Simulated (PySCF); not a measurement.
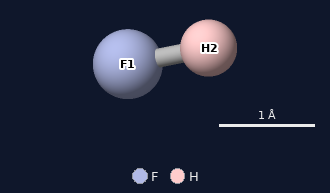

The starting structure (ball-and-stick view, seen at a tilt; atoms are numbered from 1 in the order of the input). Bond lengths as drawn: F–H 0.93 Å.

## Geometry relaxation of HF

System: HF.
Method: RKS PBE0-D4/def2-TZVP, density fitting (PySCF 2.14.0).

Input file
```python
import json, numpy as np
from pyscf import gto, scf, dft, mp, cc
EV, BOHR = 27.211386245988, 0.529177210903
mol = gto.M(atom="""
F 0.821728 0.965064 2.213865
H 0.294857 1.332487 1.543253
""", basis="def2-tzvp", charge=0, spin=0, max_memory=7225, verbose=0)
def mean_field(mol, dm=None):
    mf = dft.RKS(mol, xc="pbe0").density_fit()
    mf.conv_tol = 1e-9; mf.grids.level = 4
    mf.kernel(dm0=dm)
    if not mf.converged: mf = mf.newton().run(mf.mo_coeff, mf.mo_occ)
    assert mf.converged
    return mf
def d4(mol):
    from pyscf.dispersion.dftd4 import DFTD4Dispersion
    real = gto.M(atom=[(mol.atom_pure_symbol(i), mol.atom_coord(i)) for i in range(2)], unit='B', charge=mol.charge, spin=None, basis='def2-svp', verbose=0)
    r = DFTD4Dispersion(real, xc="pbe0", atm=True).get_dispersion(grad=True); return r["energy"], r["gradient"]
def energy_and_gradient(mol, dm=None):
    mf = mean_field(mol, dm); e, g = d4(mol)
    return mf, (mf.e_tot + e) * EV, (mf.nuc_grad_method().kernel()[:2] + g) * EV / BOHR
out = {}
# rational-function steps on a BFGS-updated Hessian; the first Hessian (eV/A^2) comes from GFN2-xTB
H = np.load("h0.npy"); x = mol.atom_coords(unit="A").ravel(); dm = old = None; trust = 0.2; steps = []
for it in range(90):
    mol.set_geom_(x.reshape(-1, 3), unit="A"); mf, e, g = energy_and_gradient(mol, dm); g = g.ravel(); dm = mf.make_rdm1()
    print(f"relax step {it + 1}: E = {e:.6f} eV, largest force component {abs(g).max():.4f} eV/A", flush=True); steps.append([e, x.reshape(-1, 3).tolist(), (-g).reshape(-1, 3).tolist()])
    if abs(g).max() < 0.008: out['converged'] = True; break
    if old is not None:
        s, z = x - old[0], g - old[1]
        if s @ z > 1e-8: H = H + np.outer(z, z) / (s @ z) - np.outer(H @ s, H @ s) / (s @ H @ s)
        trust = max(0.03, trust / 2) if e > old[2] + 1e-4 else min(0.35, trust * 1.3)
    w, V = np.linalg.eigh(H); w = np.maximum(abs(w), 0.08); f = V.T @ g; M = np.diag(np.append(w, 0.0)); M[-1, :-1] = M[:-1, -1] = f
    dx = V @ (-f / (w - np.linalg.eigvalsh(M)[0])); big = np.linalg.norm(dx.reshape(-1, 3), axis=1).max(); dx *= min(1, trust / big)
    old = (x, g, e); x = x + dx
out.update(energy=e, forces=steps[-1][2], positions=steps[-1][1], steps=steps)
out['s2'] = mf.spin_square()[0]; out['nelec'] = mol.nelec
print(f"Total energy {out['energy']:.6f} eV, <S^2> {out['s2']:.4f}")
json.dump(out, open("out.json", "w"), default=float)
```

Run on 4 threads of Arm Neoverse V1, 23 GiB of memory available, shared host.

Command:
```bash
OMP_NUM_THREADS=4 python run.py
```

What the program printed
```
relax step 1: E = -2731.801676 eV, largest force component 0.3645 eV/A
relax step 2: E = -2731.803819 eV, largest force component 0.0526 eV/A
relax step 3: E = -2731.803863 eV, largest force component 0.0017 eV/A
```

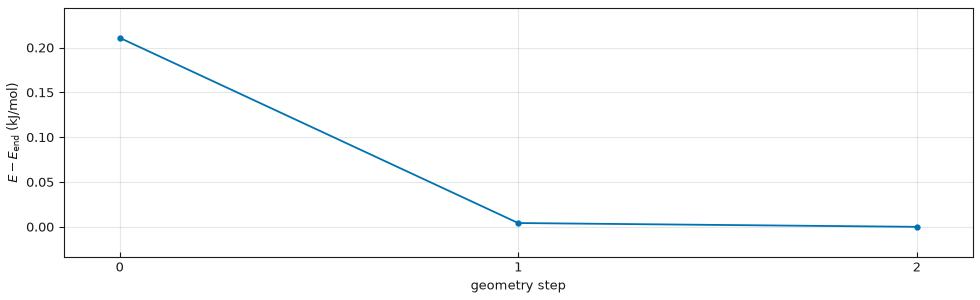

Progress of the relaxation, step by step (the first geometry is step 0 here and step 1 in the log). Over 2 geometry steps the energy falls by 0.21 kJ/mol. Largest force component: 0.36 eV/Å at the start, 0.0017 eV/Å at the end. The largest moves after the best rigid fit, 0.004 Å, are those of F1 and H2. Largest moves by element: H 0.004 Å, F 0.004 Å. Distances before and after: F1–H2 0.929 → 0.920 Å. (Atoms are counted from 1 in the order of the input.)

```
Total energy -2731.803863 eV, <S^2> 0.0000
```

Trajectory as extended XYZ (Å, eV, eV/Å), 3 frames, from step=1 to step=3
```
2
Properties=species:S:1:pos:R:3:forces:R:3 step=1 energy=-2731.80168
F     0.8217    0.9651    2.2139   -0.2862   0.1997  -0.3644
H     0.2949    1.3325    1.5433    0.2864  -0.1997   0.3645
2
Properties=species:S:1:pos:R:3:forces:R:3 step=2 energy=-2731.80382
F     0.8199    0.9670    2.2109    0.0414  -0.0288   0.0526
H     0.2984    1.3304    1.5473   -0.0413   0.0288  -0.0526
2
Properties=species:S:1:pos:R:3:forces:R:3 step=3 energy=-2731.80386
F     0.8210    0.9669    2.2117   -0.0012   0.0009  -0.0016
H     0.2987    1.3306    1.5474    0.0013  -0.0009   0.0017
```

Results in brief

```json
{"quantity": "outcome", "value": "converged"}
{"quantity": "total energy", "value": "−2731.8039 eV"}
{"quantity": "largest force (length of the vector) at the end", "value": "0.002 eV/Å"}
{"quantity": "wall time", "value": "1.9 s (CPU time 3.8 s)"}
{"quantity": "peak memory", "value": "0.31 GiB"}
```
